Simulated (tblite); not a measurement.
**Geometry relaxation of C3H7FNSi (part 1 of 3)**

C3H7FNSi, multiplicity 2, computed with GFN2-xTB geometry optimisation, gas phase (tblite 0.8.0).

It belongs to a series of runs on one base structure; here: H removed from N.

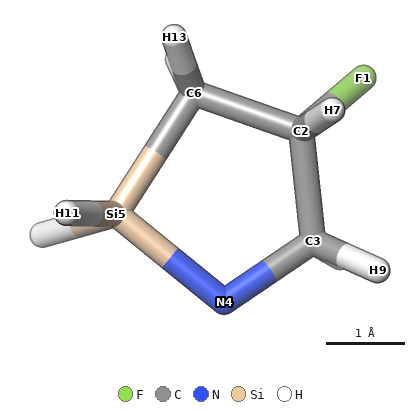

**Figure 1.** The structure as given in the input (stick view, seen at a tilt; atoms are numbered from 1 in the order of the input). Bond lengths as drawn: C–C 1.45 to 1.48 Å, C–F 1.38 Å, C–H 1.10 to 1.13 Å, C–N 1.42 Å, C–Si 1.88 Å, H–Si 1.45 to 1.46 Å and N–Si 1.79 Å.

### Input
```
{"job": {"kind": "relax", "xc": "GFN2-xTB", "basis": "xTB"}, "charge": 0, "multiplicity": 2}
F     -1.788900    -1.300000    -0.282300
C     -0.869600    -0.462900     0.327600
C     -1.036800     0.875500    -0.214300
N      0.148200     1.654800    -0.240200
Si     1.514300     0.500700    -0.146100
C      0.466800    -1.042900     0.055700
H     -1.136900    -0.468200     1.417900
H     -1.514000     0.843600    -1.222900
H     -1.767400     1.423300     0.438800
H      2.313000     0.470700    -1.368300
H      2.311500     0.765300     1.038400
H      0.536500    -1.701400    -0.817700
H      0.819100    -1.558000     0.995700
```

The first line tells a small driver script what to run in tblite; the rest is the geometry in Å.

Run on 1 CPU thread, shared host.

Run as:
```bash
OMP_NUM_THREADS=1 python <driver script> task.json out
```

### The program's output
```
step      E/eV     max force
  0    -525.32234    3.143
  1    -525.61332    0.954
  2    -525.67835    0.627
  3    -525.71750    0.488
  4    -525.74318    0.340
  5    -525.75504    0.263
  6    -525.76287    0.239
  7    -525.76960    0.215
  8    -525.77502    0.214
  9    -525.77926    0.179
 10    -525.78199    0.107
 11    -525.78358    0.106
 12    -525.78487    0.100
 13    -525.78640    0.121
 14    -525.78787    0.116
 15    -525.78881    0.081
 16    -525.78933    0.050
 17    -525.78971    0.054
 18    -525.79006    0.046
 19    -525.79037    0.043
 20    -525.79069    0.051
 21    -525.79112    0.071
 22    -525.79176    0.100
 23    -525.79268    0.103
 24    -525.79390    0.090
 25    -525.79544    0.120
 26    -525.79719    0.118
 27    -525.79879    0.110
 28    -525.80010    0.097
 29    -525.80119    0.068
 30    -525.80217    0.092
 31    -525.80327    0.104
 32    -525.80432    0.080
 33    -525.80508    0.072
 34    -525.80561    0.063
 35    -525.80615    0.069
 36    -525.80689    0.070
 37    -525.80777    0.065
 38    -525.80851    0.054
 39    -525.80897    0.050
 40    -525.80927    0.053
 41    -525.80955    0.040
 42    -525.80985    0.027
 43    -525.80998    0.027
 44    -525.81007    0.032
 45    -525.81018    0.034
 46    -525.81032    0.028
 47    -525.81046    0.030
 48    -525.81056    0.032
 49    -525.81064    0.026
 50    -525.81071    0.018
 51    -525.81076    0.015
 52    -525.81080    0.010
 53    -525.81081    0.009
```

### Trajectory as extended XYZ (Å, eV, eV/Å), 54 frames, from step=0 to step=53
```
13
Properties=species:S:1:pos:R:3:forces:R:3 step=0 energy=-525.32234
F    -1.7889   -1.3000   -0.2823   -0.7880  -0.2530   0.0740
C    -0.8696   -0.4629    0.3276   -0.9250  -2.3640   0.7420
C    -1.0368    0.8755   -0.2143   -0.4580   3.1070  -0.1120
N     0.1482    1.6548   -0.2402    0.6760  -1.8210  -0.2320
Si    1.5143    0.5007   -0.1461   -0.4560   1.7070  -0.3890
C     0.4668   -1.0429    0.0557    1.8490  -0.5830   1.3920
H    -1.1369   -0.4682    1.4179    0.2750  -0.1300  -0.6200
H    -1.5140    0.8436   -1.2229    0.3250   0.0980   0.3450
H    -1.7674    1.4233    0.4388    0.1590   0.0610  -0.6110
H     2.3130    0.4707   -1.3683   -0.0110   0.0960  -0.0090
H     2.3115    0.7653    1.0384    0.0720   0.0840   0.1370
H     0.5365   -1.7014   -0.8177   -0.4040   0.0940   0.4950
H     0.8191   -1.5580    0.9957   -0.3120  -0.0960  -1.2120
13
Properties=species:S:1:pos:R:3:forces:R:3 step=1 energy=-525.61332
F    -1.8002   -1.3037   -0.2812   -0.7020  -0.3460   0.0250
C    -0.8828   -0.4967    0.3382   -0.1840  -0.3860  -0.2850
C    -1.0434    0.9199   -0.2159   -0.0280   0.1730   0.2420
N     0.1578    1.6288   -0.2435    0.5170  -0.7690  -0.2270
Si    1.5077    0.5251   -0.1517   -0.0550   0.8960  -0.2030
C     0.4932   -1.0512    0.0756    0.4670   0.1470   0.2820
H    -1.1330   -0.4701    1.4091    0.0570  -0.2170  -0.1090
H    -1.5093    0.8450   -1.2180    0.2220   0.1770   0.1420
H    -1.7651    1.4241    0.4301   -0.2240   0.5090  -0.1710
H     2.3128    0.4720   -1.3684    0.0010   0.1200  -0.0240
H     2.3125    0.7665    1.0403    0.0210   0.1180   0.0550
H     0.5307   -1.7000   -0.8106   -0.2240   0.1220   0.5400
H     0.8146   -1.5594    0.9783    0.1310  -0.5440  -0.2690
13
Properties=species:S:1:pos:R:3:forces:R:3 step=2 energy=-525.67835
F    -1.8147   -1.3105   -0.2806   -0.4630  -0.2460   0.0540
C    -0.8879   -0.5082    0.3343   -0.0370  -0.0400  -0.1990
C    -1.0448    0.9288   -0.2116    0.0480  -0.3300   0.1470
N     0.1687    1.6112   -0.2481   -0.0600  -0.1430  -0.2080
Si    1.5059    0.5449   -0.1562    0.3740   0.1980  -0.0520
C     0.5052   -1.0496    0.0834   -0.0390   0.3310  -0.0400
H    -1.1314   -0.4743    1.4059    0.0090  -0.2450  -0.0940
H    -1.5046    0.8485   -1.2147    0.1930   0.1840   0.1000
H    -1.7690    1.4337    0.4258   -0.1890   0.5210  -0.0860
H     2.3129    0.4744   -1.3689    0.0310   0.1350  -0.0550
H     2.3130    0.7688    1.0416    0.0040   0.1330   0.0170
H     0.5258   -1.6976   -0.7997   -0.1070   0.0820   0.3970
H     0.8165   -1.5696    0.9711    0.2360  -0.5810   0.0180
13
Properties=species:S:1:pos:R:3:forces:R:3 step=3 energy=-525.71750
F    -1.8319   -1.3191   -0.2791   -0.1820  -0.1050   0.1000
C    -0.8922   -0.5173    0.3295   -0.0410   0.1340  -0.0660
C    -1.0450    0.9298   -0.2068   -0.0370  -0.4320   0.1270
N     0.1725    1.5984   -0.2550   -0.3080   0.2320  -0.1690
Si    1.5129    0.5596   -0.1597    0.4240  -0.2340   0.0620
C     0.5119   -1.0424    0.0877   -0.2030   0.1790   0.0460
H    -1.1302   -0.4817    1.4016   -0.0330  -0.2520  -0.0670
H    -1.4979    0.8541   -1.2107    0.1270   0.1540   0.0270
H    -1.7744    1.4492    0.4212   -0.0390   0.3840  -0.1130
H     2.3135    0.4786   -1.3703    0.0910   0.1400  -0.1230
H     2.3134    0.7728    1.0427    0.0320   0.1510   0.0350
H     0.5209   -1.6947   -0.7858   -0.0180   0.0290   0.1740
H     0.8220   -1.5868    0.9668    0.1880  -0.3800  -0.0330
13
Properties=species:S:1:pos:R:3:forces:R:3 step=4 energy=-525.74318
F    -1.8477   -1.3271   -0.2758    0.0450   0.0100   0.1180
C    -0.8970   -0.5227    0.3255   -0.0520   0.1400   0.0910
C    -1.0467    0.9248   -0.2008   -0.0690  -0.2550   0.0550
N     0.1702    1.5925   -0.2632   -0.1860   0.2290  -0.1010
Si    1.5250    0.5666   -0.1611    0.0810  -0.3140   0.1010
C     0.5145   -1.0353    0.0938   -0.2170  -0.0240   0.0660
H    -1.1298   -0.4919    1.3969   -0.0800  -0.2310   0.0050
H    -1.4907    0.8611   -1.2073    0.0490   0.0990  -0.0330
H    -1.7785    1.4672    0.4151    0.0850   0.2060  -0.1390
H     2.3160    0.4843   -1.3740    0.1290   0.1350  -0.1620
H     2.3146    0.7788    1.0444    0.0750   0.1650   0.0740
H     0.5168   -1.6921   -0.7727    0.0370   0.0110   0.0000
H     0.8290   -1.6056    0.9614    0.1040  -0.1720  -0.0750
13
Properties=species:S:1:pos:R:3:forces:R:3 step=5 energy=-525.75504
F    -1.8551   -1.3311   -0.2720    0.1200   0.0490   0.1010
C    -0.9007   -0.5238    0.3254   -0.0470   0.0500   0.1490
C    -1.0488    0.9190   -0.1968   -0.0210  -0.0090  -0.0220
N     0.1671    1.5922   -0.2691   -0.0390   0.0740  -0.0470
Si    1.5309    0.5659   -0.1603   -0.1290  -0.2210   0.0600
C     0.5127   -1.0326    0.0983   -0.1400  -0.1290   0.0550
H    -1.1311   -0.5013    1.3947   -0.1090  -0.1900   0.0950
H    -1.4861    0.8663   -1.2061    0.0040   0.0470  -0.0520
H    -1.7789    1.4799    0.4092    0.1220   0.0940  -0.1340
H     2.3195    0.4897   -1.3788    0.0930   0.1270  -0.1000
H     2.3166    0.7849    1.0468    0.0730   0.1580   0.0610
H     0.5153   -1.6904   -0.7659    0.0390   0.0080  -0.0860
H     0.8341   -1.6181    0.9569    0.0360  -0.0580  -0.0800
13
Properties=species:S:1:pos:R:3:forces:R:3 step=6 energy=-525.76287
F    -1.8576   -1.3327   -0.2678    0.1060   0.0440   0.0630
C    -0.9037   -0.5236    0.3279   -0.0310  -0.0320   0.1530
C    -1.0502    0.9154   -0.1949    0.0280   0.1490  -0.0710
N     0.1648    1.5929   -0.2737    0.0770  -0.0640  -0.0140
Si    1.5320    0.5616   -0.1588   -0.1670  -0.0960   0.0120
C     0.5090   -1.0334    0.1019   -0.0440  -0.1490   0.0240
H    -1.1341   -0.5108    1.3955   -0.1180  -0.1350   0.1580
H    -1.4832    0.8705   -1.2063   -0.0190   0.0020  -0.0520
H    -1.7770    1.4897    0.4031    0.1100   0.0360  -0.1040
H     2.3234    0.4955   -1.3834    0.0240   0.1160   0.0040
H     2.3192    0.7917    1.0494    0.0330   0.1340   0.0040
H     0.5150   -1.6892   -0.7633    0.0140   0.0080  -0.1230
H     0.8381   -1.6272    0.9527   -0.0120  -0.0130  -0.0550
13
Properties=species:S:1:pos:R:3:forces:R:3 step=7 energy=-525.76960
F    -1.8575   -1.3332   -0.2631    0.0460   0.0160   0.0140
C    -0.9066   -0.5235    0.3330   -0.0080  -0.0700   0.1220
C    -1.0507    0.9145   -0.1947    0.0640   0.1800  -0.0780
N     0.1641    1.5927   -0.2778    0.1540  -0.1460   0.0030
Si    1.5302    0.5556   -0.1573   -0.0950   0.0170  -0.0180
C     0.5045   -1.0367    0.1050    0.0440  -0.1090  -0.0140
H    -1.1392   -0.5215    1.3997   -0.1060  -0.0660   0.1750
H    -1.4812    0.8740   -1.2077   -0.0280  -0.0400  -0.0420
H    -1.7733    1.4989    0.3959    0.0680   0.0170  -0.0560
H     2.3269    0.5028   -1.3870   -0.0480   0.0980   0.1080
H     2.3220    0.8002    1.0513   -0.0230   0.1000  -0.0700
H     0.5150   -1.6880   -0.7637   -0.0250   0.0100  -0.1280
H     0.8413   -1.6353    0.9486   -0.0440  -0.0070  -0.0160
13
Properties=species:S:1:pos:R:3:forces:R:3 step=8 energy=-525.77502
F    -1.8565   -1.3333   -0.2588   -0.0160  -0.0090  -0.0230
C    -0.9090   -0.5240    0.3395    0.0150  -0.0570   0.0690
C    -1.0498    0.9160   -0.1959    0.0750   0.0980  -0.0460
N     0.1660    1.5906   -0.2813    0.1570  -0.1450   0.0020
Si    1.5278    0.5500   -0.1560    0.0200   0.0670  -0.0190
C     0.5011   -1.0412    0.1070    0.0840  -0.0390  -0.0410
H    -1.1455   -0.5318    1.4065   -0.0730   0.0000   0.1340
H    -1.4801    0.8761   -1.2097   -0.0220  -0.0710  -0.0220
H    -1.7689    1.5071    0.3890    0.0280   0.0200  -0.0100
H     2.3290    0.5109   -1.3879   -0.0870   0.0770   0.1610
H     2.3237    0.8093    1.0514   -0.0640   0.0680  -0.1190
H     0.5146   -1.6869   -0.7666   -0.0620   0.0160  -0.1050
H     0.8432   -1.6424    0.9451   -0.0560  -0.0230   0.0180
13
Properties=species:S:1:pos:R:3:forces:R:3 step=9 energy=-525.77926
F    -1.8559   -1.3335   -0.2557   -0.0460  -0.0140  -0.0350
C    -0.9106   -0.5252    0.3461    0.0290  -0.0230   0.0120
C    -1.0478    0.9182   -0.1975    0.0590  -0.0200   0.0010
N     0.1700    1.5868   -0.2842    0.0910  -0.0840  -0.0100
Si    1.5266    0.5462   -0.1551    0.1050   0.0440   0.0020
C     0.4995   -1.0454    0.1079    0.0720   0.0220  -0.0450
H    -1.1520   -0.5402    1.4143   -0.0300   0.0500   0.0540
H    -1.4795    0.8765   -1.2117   -0.0030  -0.0900   0.0070
H    -1.7647    1.5143    0.3832    0.0120   0.0230   0.0180
H     2.3292    0.5191   -1.3857   -0.0820   0.0560   0.1490
H     2.3239    0.8181    1.0492   -0.0710   0.0480  -0.1180
H     0.5131   -1.6857   -0.7710   -0.0840   0.0270  -0.0650
H     0.8438   -1.6488    0.9426   -0.0550  -0.0400   0.0290
13
Properties=species:S:1:pos:R:3:forces:R:3 step=10 energy=-525.78199
F    -1.8562   -1.3338   -0.2543   -0.0360  -0.0010  -0.0240
C    -0.9112   -0.5264    0.3508    0.0290   0.0070  -0.0250
C    -1.0455    0.9193   -0.1986    0.0300  -0.0910   0.0330
N     0.1741    1.5829   -0.2863    0.0100  -0.0170  -0.0210
Si    1.5277    0.5443   -0.1544    0.1030  -0.0100   0.0260
C     0.4998   -1.0479    0.1077    0.0300   0.0410  -0.0260
H    -1.1568   -0.5447    1.4203    0.0070   0.0710  -0.0230
H    -1.4792    0.8750   -1.2129    0.0170  -0.0950   0.0340
H    -1.7615    1.5194    0.3796    0.0210   0.0130   0.0230
H     2.3278    0.5255   -1.3816   -0.0380   0.0410   0.0830
H     2.3228    0.8249    1.0457   -0.0420   0.0440  -0.0680
H     0.5105   -1.6843   -0.7752   -0.0850   0.0380  -0.0270
H     0.8431   -1.6536    0.9413   -0.0470  -0.0430   0.0140
13
Properties=species:S:1:pos:R:3:forces:R:3 step=11 energy=-525.78358
F    -1.8569   -1.3339   -0.2540   -0.0110   0.0140  -0.0060
C    -0.9110   -0.5272    0.3529    0.0200   0.0180  -0.0330
C    -1.0436    0.9187   -0.1986    0.0080  -0.0930   0.0390
N     0.1768    1.5800   -0.2878   -0.0330   0.0140  -0.0240
Si    1.5299    0.5432   -0.1535    0.0380  -0.0410   0.0350
C     0.5008   -1.0487    0.1073   -0.0110   0.0250  -0.0020
H    -1.1592   -0.5457    1.4231    0.0290   0.0700  -0.0640
H    -1.4787    0.8722   -1.2128    0.0270  -0.0910   0.0470
H    -1.7593    1.5222    0.3781    0.0370  -0.0050   0.0160
H     2.3264    0.5298   -1.3777    0.0100   0.0320   0.0120
H     2.3214    0.8294    1.0425   -0.0010   0.0500  -0.0040
H     0.5074   -1.6828   -0.7781   -0.0730   0.0440  -0.0050
H     0.8416   -1.6569    0.9408   -0.0390  -0.0380  -0.0100
13
Properties=species:S:1:pos:R:3:forces:R:3 step=12 energy=-525.78487
F    -1.8577   -1.3337   -0.2539    0.0110   0.0220   0.0070
C    -0.9105   -0.5277    0.3539    0.0060   0.0160  -0.0260
C    -1.0420    0.9169   -0.1979   -0.0040  -0.0520   0.0260
N     0.1784    1.5779   -0.2893   -0.0430   0.0180  -0.0220
Si    1.5320    0.5420   -0.1523   -0.0320  -0.0430   0.0280
C     0.5015   -1.0489    0.1070   -0.0400  -0.0030   0.0170
H    -1.1604   -0.5448    1.4240    0.0390   0.0590  -0.0710
H    -1.4778    0.8682   -1.2118    0.0270  -0.0830   0.0450
H    -1.7569    1.5240    0.3773    0.0450  -0.0240   0.0090
H     2.3255    0.5335   -1.3746    0.0460   0.0240  -0.0400
H     2.3204    0.8338    1.0401    0.0330   0.0540   0.0510
H     0.5036   -1.6807   -0.7804   -0.0550   0.0430   0.0050
H     0.8397   -1.6600    0.9402   -0.0330  -0.0320  -0.0300
13
Properties=species:S:1:pos:R:3:forces:R:3 step=13 energy=-525.78640
F    -1.8586   -1.3331   -0.2537    0.0250   0.0220   0.0170
C    -0.9098   -0.5280    0.3546   -0.0100   0.0060  -0.0090
C    -1.0401    0.9139   -0.1966   -0.0110   0.0150   0.0000
N     0.1797    1.5755   -0.2916   -0.0310   0.0110  -0.0150
Si    1.5337    0.5398   -0.1504   -0.0840  -0.0200   0.0110
C     0.5015   -1.0493    0.1069   -0.0560  -0.0340   0.0290
H    -1.1612   -0.5428    1.4238    0.0410   0.0410  -0.0500
H    -1.4762    0.8617   -1.2098    0.0170  -0.0680   0.0280
H    -1.7531    1.5258    0.3765    0.0410  -0.0410   0.0060
H     2.3253    0.5387   -1.3715    0.0680   0.0120  -0.0720
H     2.3198    0.8402    1.0383    0.0550   0.0520   0.0940
H     0.4979   -1.6774   -0.7830   -0.0310   0.0320   0.0060
H     0.8367   -1.6645    0.9387   -0.0240  -0.0290  -0.0450
13
Properties=species:S:1:pos:R:3:forces:R:3 step=14 energy=-525.78787
F    -1.8590   -1.3320   -0.2530    0.0220   0.0130   0.0190
C    -0.9093   -0.5282    0.3554   -0.0220  -0.0040   0.0090
C    -1.0382    0.9109   -0.1954   -0.0110   0.0700  -0.0290
N     0.1806    1.5731   -0.2944   -0.0050   0.0040  -0.0070
Si    1.5343    0.5370   -0.1481   -0.0770   0.0170  -0.0070
C     0.5004   -1.0504    0.1073   -0.0490  -0.0450   0.0260
H    -1.1614   -0.5401    1.4230    0.0350   0.0220  -0.0050
H    -1.4742    0.8535   -1.2072   -0.0030  -0.0470  -0.0030
H    -1.7483    1.5272    0.3757    0.0180  -0.0470   0.0120
H     2.3264    0.5446   -1.3694    0.0640  -0.0020  -0.0660
H     2.3202    0.8483    1.0380    0.0500   0.0370   0.0980
H     0.4911   -1.6733   -0.7859   -0.0080   0.0140   0.0000
H     0.8330   -1.6701    0.9364   -0.0150  -0.0330  -0.0470
13
Properties=species:S:1:pos:R:3:forces:R:3 step=15 energy=-525.78881
F    -1.8591   -1.3312   -0.2522    0.0040   0.0010   0.0170
C    -0.9093   -0.5281    0.3561   -0.0200  -0.0010   0.0170
C    -1.0370    0.9096   -0.1950   -0.0070   0.0700  -0.0400
N     0.1811    1.5717   -0.2966    0.0150   0.0060  -0.0040
Si    1.5338    0.5351   -0.1465   -0.0230   0.0390  -0.0100
C     0.4986   -1.0518    0.1078   -0.0230  -0.0260   0.0090
H    -1.1610   -0.5379    1.4225    0.0240   0.0110   0.0340
H    -1.4728    0.8470   -1.2055   -0.0190  -0.0260  -0.0300
H    -1.7446    1.5276    0.3754   -0.0100  -0.0350   0.0190
H     2.3282    0.5488   -1.3689    0.0410  -0.0130  -0.0320
H     2.3212    0.8547    1.0394    0.0210   0.0170   0.0650
H     0.4862   -1.6701   -0.7880    0.0040  -0.0010  -0.0090
H     0.8303   -1.6750    0.9340   -0.0080  -0.0410  -0.0350
13
Properties=species:S:1:pos:R:3:forces:R:3 step=16 energy=-525.78933
F    -1.8590   -1.3307   -0.2515   -0.0110  -0.0040   0.0160
C    -0.9096   -0.5279    0.3566   -0.0090   0.0090   0.0160
C    -1.0365    0.9099   -0.1956   -0.0050   0.0340  -0.0330
N     0.1814    1.5714   -0.2978    0.0170   0.0110  -0.0060
Si    1.5334    0.5348   -0.1459    0.0260   0.0360  -0.0040
C     0.4972   -1.0528    0.1082    0.0030   0.0010  -0.0070
H    -1.1603   -0.5365    1.4229    0.0160   0.0090   0.0460
H    -1.4726    0.8433   -1.2053   -0.0250  -0.0110  -0.0390
H    -1.7431    1.5271    0.3756   -0.0270  -0.0190   0.0190
H     2.3299    0.5506   -1.3694    0.0200  -0.0180   0.0010
H     2.3221    0.8581    1.0413   -0.0060   0.0020   0.0280
H     0.4839   -1.6686   -0.7892    0.0060  -0.0070  -0.0150
H     0.8289   -1.6782    0.9323   -0.0060  -0.0430  -0.0240
13
Properties=species:S:1:pos:R:3:forces:R:3 step=17 energy=-525.78971
F    -1.8592   -1.3305   -0.2507   -0.0170  -0.0030   0.0210
C    -0.9100   -0.5275    0.3572    0.0050   0.0170   0.0120
C    -1.0365    0.9109   -0.1966   -0.0050  -0.0050  -0.0190
N     0.1818    1.5716   -0.2986    0.0080   0.0120  -0.0080
Si    1.5336    0.5354   -0.1456    0.0500   0.0200   0.0050
C     0.4963   -1.0534    0.1083    0.0210   0.0210  -0.0180
H    -1.1594   -0.5354    1.4239    0.0110   0.0090   0.0390
H    -1.4729    0.8408   -1.2060   -0.0230   0.0020  -0.0340
H    -1.7428    1.5262    0.3763   -0.0310  -0.0070   0.0110
H     2.3315    0.5511   -1.3698    0.0050  -0.0190   0.0250
H     2.3226    0.8601    1.0433   -0.0250  -0.0070   0.0000
H     0.4828   -1.6678   -0.7901    0.0050  -0.0030  -0.0160
H     0.8279   -1.6810    0.9306   -0.0050  -0.0370  -0.0180
```

Time and hardware: the GFN2-xTB geometry optimisation behind this (13 atoms in its input) took 0.22 s of wall time on one thread of Arm Neoverse V2, with a peak memory of 0.18 GiB. The machine was shared with other jobs.
